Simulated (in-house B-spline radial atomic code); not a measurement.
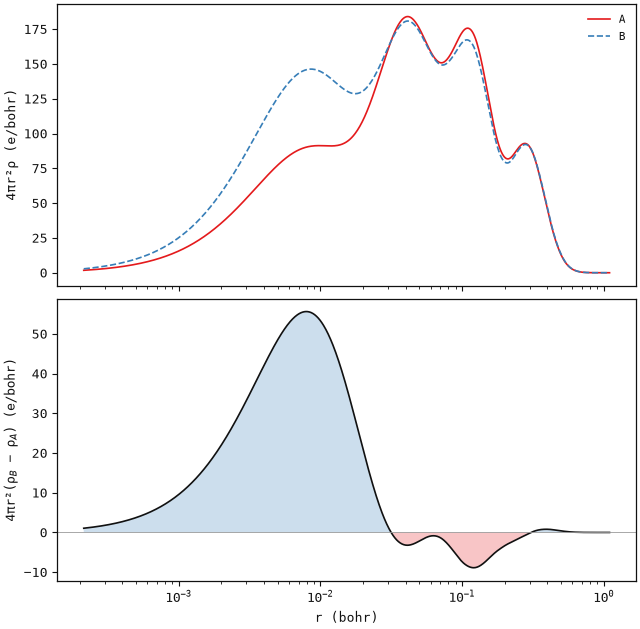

The Pu⁴⁷⁺ ion was computed in two configurations: 1s1 2s2 2p6 3s2 3p6 3d10 4s2 4p6 4d10 4f2 (open shells shared over both j by 2j + 1); [Ne] 3s1 3p6 3d10 4s2 4p6 4d10 4f2 (open shells shared over both j by 2j + 1). The calculation used an in-house B-spline radial code at this level: Dirac-Hartree-Fock, average of configuration, Fermi nucleus, basis-set limit.

The plot shows both radial densities and the radial density of run B less that of run A; on the logarithmic r axis, areas aren't charges.

> Which run is A and which is B? Where does the charge move?

A is 1s1 2s2 2p6 3s2 3p6 3d10 4s2 4p6 4d10 4f2 (open shells shared over both j by 2j + 1); B is [Ne] 3s1 3p6 3d10 4s2 4p6 4d10 4f2 (open shells shared over both j by 2j + 1). B holds 1.0 electrons more than A where the difference is positive (most at r = 0.0080 bohr) and 1.0 electrons fewer where it is negative (most at r = 0.12 bohr), with no net change. The energy of B less that of A is −116.7 keV.

Cost: two timed runs behind this took 0.47 s of wall time each, on one thread (processor not recorded).
